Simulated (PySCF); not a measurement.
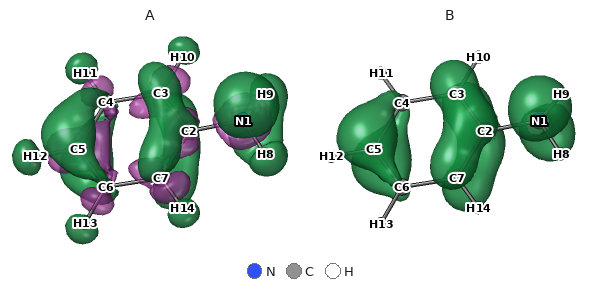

C$_{6}$H$_{7}$N, SMILES `Nc1ccccc1`. The Fukui function f⁻ from two separate SCF calculations and the density of the HOMO, at ±0.02 e/Å³ (green positive, purple negative).

Method: PBE0/6-31+G*; geometry: GFN2-xTB; program: PySCF. No frequency check shows the geometry to be a minimum.

Input script:

```python
import numpy as np
from pyscf import gto, scf, dft
from pyscf.scf import atom_ks, atom_hf
from scipy.linalg import block_diag

def solve(mol, dm0=None, hcore=None):
    mf = (dft.UKS if mol.spin else dft.RKS)(mol, xc='pbe0')
    mf.grids.level = 3
    mf = mf.density_fit(auxbasis='def2-universal-jkfit')
    mf.conv_tol, mf.max_cycle = 1e-8, 80
    if hcore is not None:
        mf.get_hcore = lambda *args: hcore
    mf.kernel(dm0)
    if not mf.converged:
        mf = mf.newton().run(mf.mo_coeff, mf.mo_occ, max_cycle=30)
    assert mf.converged, 'SCF not converged'
    return mf

mol = gto.M(atom='''
N     -2.30944    -0.00002    -0.07243
C     -0.92972     0.00000     0.00070
C     -0.21907     1.20041     0.00223
C      1.16165     1.19576     0.00126
C      1.86060    -0.00001     0.00117
C      1.16168    -1.19572     0.00126
C     -0.21904    -1.20042     0.00223
H     -2.77033    -0.84697     0.21877
H     -2.77036     0.84689     0.21877
H     -0.76174     2.13551     0.00221
H      1.69675     2.13444     0.00465
H      2.94003     0.00004     0.00269
H      1.69682    -2.13438     0.00465
H     -0.76168    -2.13553     0.00221
''', basis='6-31+g*', charge=0, spin=0, verbose=4)
mf = solve(mol)
out = dict(e0=mf.e_tot, dm0=mf.make_rdm1(), c=mf.mo_coeff, occ=mf.mo_occ, eps=mf.mo_energy)
for name, dq, spin in [('cation', 1, 1), ('anion', -1, 1)]:
    ion = mol.copy().set(charge=mol.charge + dq, spin=spin).build()
    mi = solve(ion)
    if spin and dq > 0 and mol.nao < 130:
        c, _, stable, _ = mi.stability(return_status=True)
        if not stable:
            mi = solve(ion, mi.make_rdm1(c, mi.mo_occ))
    print(name, 'vertical energy change / eV', (mi.e_tot - mf.e_tot) * 27.211386)
    out.update({'e_' + name: mi.e_tot, 'dm_' + name: mi.make_rdm1(), 's2_' + name: mi.spin_square()[0], 'eps_' + name: mi.mo_energy, 'occ_' + name: mi.mo_occ})
# spherically averaged free atoms, for the promolecule
atm = atom_ks.get_atm_nrks(mol, xc='pbe0')
pro = block_diag(*[(atm[a[0]][2] * atm[a[0]][3]) @ atm[a[0]][2].T for a in mol._atom])
np.savez('result.npz', pro=pro, **out)
```

Run with:

```sh
OMP_NUM_THREADS=1 python input.py
```

The run took 2.5 min on 1 thread of Arm Neoverse V1, with other jobs on the host, peak memory 0.69 GiB.

Partitions, critical points and surface values were worked out afterwards from this run's density.

**Which panel is which, and how good is the frozen-orbital picture?**

A is f⁻ (it has negative regions), B the HOMO density. The HOMO lies on N1 (26 %), C5 (18 %) and C2 (14 %); f⁻ (Hirshfeld-condensed) is largest on N1 (0.17) and C5 (0.13); the vertical ionisation energy is 7.72 eV (the stability of the cation's solution wasn't checked). Relaxation shifts 26 % of the electron between atoms. The orbital energy is −5.84 eV.
